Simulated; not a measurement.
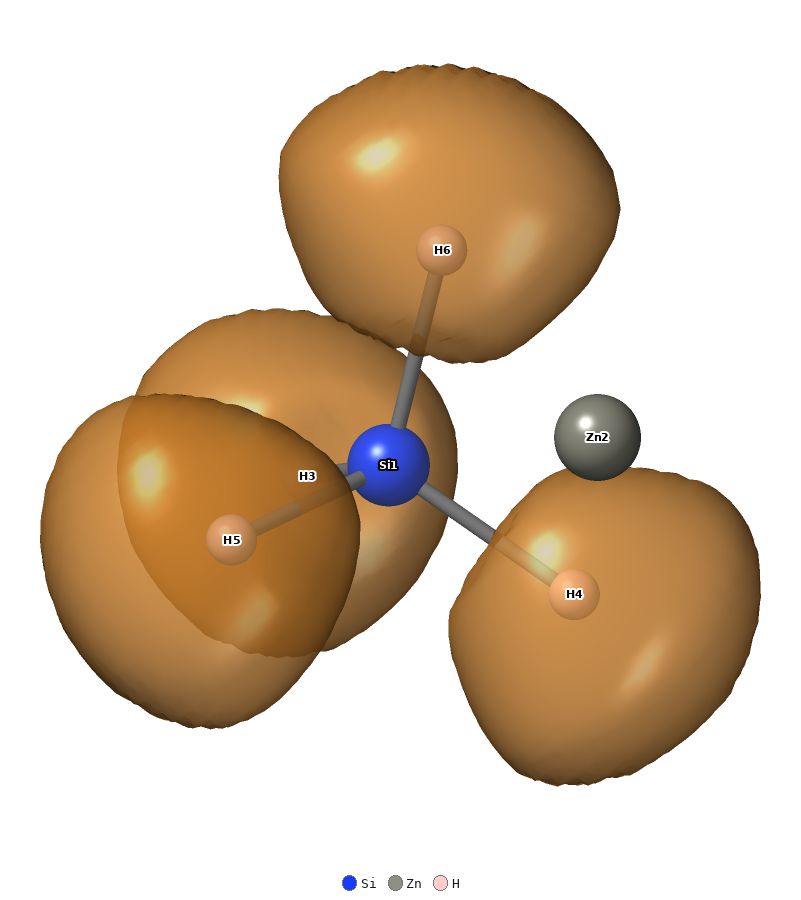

Figure 1: H4SiZn. Isosurface of the electron localisation function at 0.9 (orange), seen at an oblique angle. Core shells and regions of very low density are left out.

Geometry: PBE0-D4/def2-TZVP; at this geometry the atoms fall into two loosely joined parts.

Level of theory: RKS PBE0-D4/def2-TZVPP.

Input

```
crystal:
  periodic: [false, false, false]
  atoms:
    - {symbol: Si, position_ang: [0.113852, -0.527980, -0.359430]}
    - {symbol: Zn, position_ang: [-0.527203, 2.576109, 1.750992]}
    - {symbol: H, position_ang: [0.363629, -1.739134, -1.183868]}
    - {symbol: H, position_ang: [-1.306872, -0.506742, 0.071920]}
    - {symbol: H, position_ang: [0.405119, 0.686606, -1.162495]}
    - {symbol: H, position_ang: [0.993574, -0.552858, 0.836581]}
basis:
  gaussian: {orbitals: def2-TZVPP}
hamiltonian: {xc: pbe0, dispersion: d4}
output: {orbitals: {seedname: orbitals}}
```

Launched as:

```sh
dft run in.yaml --threads 2 --pin off --events-out ev --progress --plain --max-ram 4352MiB
```

What do the ELF domains correspond to?

At this value the surface marks out four regions around hydrogen nuclei.

Values along some short contacts:
Zn2···Si1 (3.81 Å): the ELF dips to about 0.05 between them. Zn2···H5 (3.60 Å): the ELF dips to about 0 between them: a non-bonded, intermolecular contact.

Timing: the PBE0-D4/def2-TZVPP single point behind this (6 atoms in its input) took 1.9 s of wall time on 2 threads of Arm Neoverse V2. The host was shared, so the time is rough. The program was a development build.
